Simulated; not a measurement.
# Free-standing square Co monolayer, spacing 2.375 A: how its atoms lie

Free-standing square Co monolayer, spacing 2.375 A; a = 2.375 Å in the plane. The atoms were relaxed with LDA.

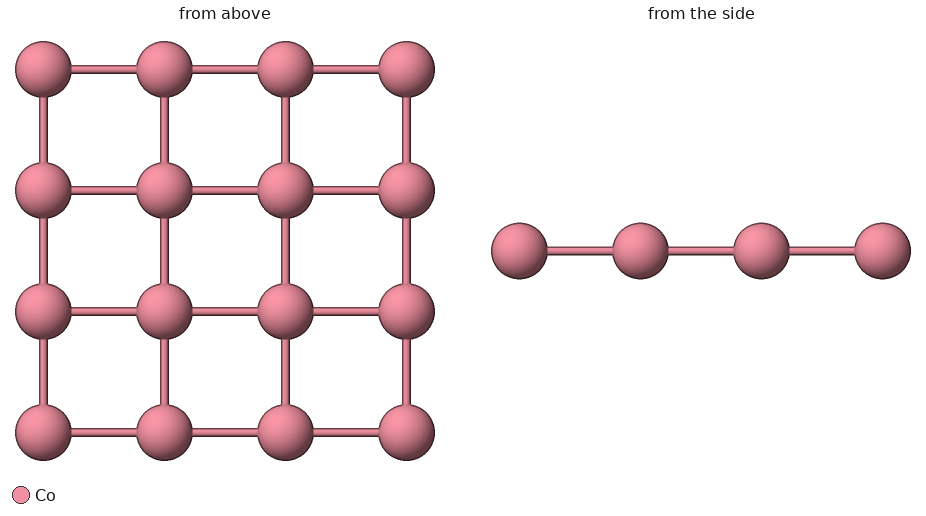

All atoms lie in one plane. Each Co has four Co neighbours, 2.38 Å away, in a flat square.

Cost of the run (relaxation of atoms, LDA, spin-polarised, Co, 1 atom, k-mesh 16×16×1, cutoff 420 eV): 2.1 s of wall time on 4 threads of Intel Xeon Platinum 8375C at 2.90GHz (Ice Lake), shared host.
